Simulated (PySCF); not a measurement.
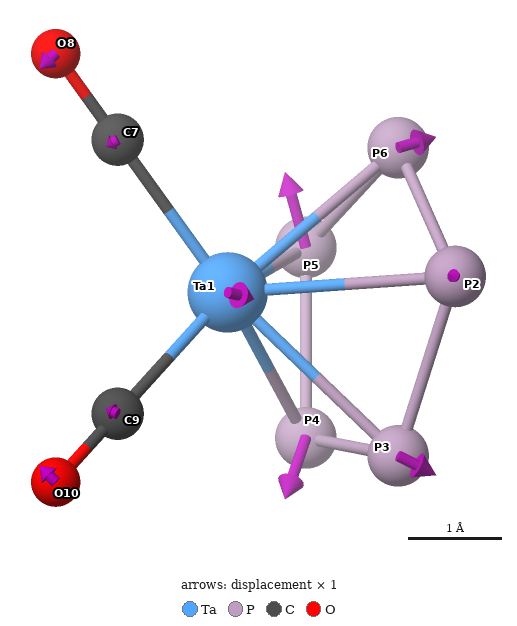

This is a relaxation of TaC2P5O2 (charge +2). The starting structure is drawn; purple arrows show the displacements, at their true length. The two geometries are superimposed by the best rigid fit.

Style: ball-and-stick. Shown at a tilt.

Theory: PySCF, RKS r2SCAN, Ta def2-SVP with ECP60, P def2-SVP, C def2-SVP, O def2-SVP; non-relativistic Hamiltonian with scalar-relativistic core potentials; density fitting. Settings: symmetry kept (Cs).

Which element moves most?

Phosphorus: up to 0.85 Å, against 0.41 Å for tantalum.

What happened in the run?

The energy falls by 2.566 eV in 35 geometry steps. The largest force component goes from 4.8 to 0.015 eV/Å. The largest moves after the best rigid fit, 0.85 Å, are those of P4 and P5. By element the largest moves are P 0.85 Å, Ta 0.41 Å, O 0.25 Å, C 0.15 Å. Near-neighbour distances that change, for instance: P4–P5 2.116 → 3.643 Å, Ta1–C7 2.042 → 2.352 Å, P2–P3 2.116 → 2.324 Å, Ta1–P3 2.540 → 2.730 Å. Bonds break, among them: P4–P5 (2.12 → 3.64 Å). Bond angles that change, for instance: Ta1–P3–P2 65.4° → 54.9°, Ta1–P4–P3 65.4° → 74.6°, Ta1–P3–P4 65.4° → 58.6°. The run took 6.1 min on 4 threads of Arm Neoverse V1 (shared host), peak memory 2.3 GiB.
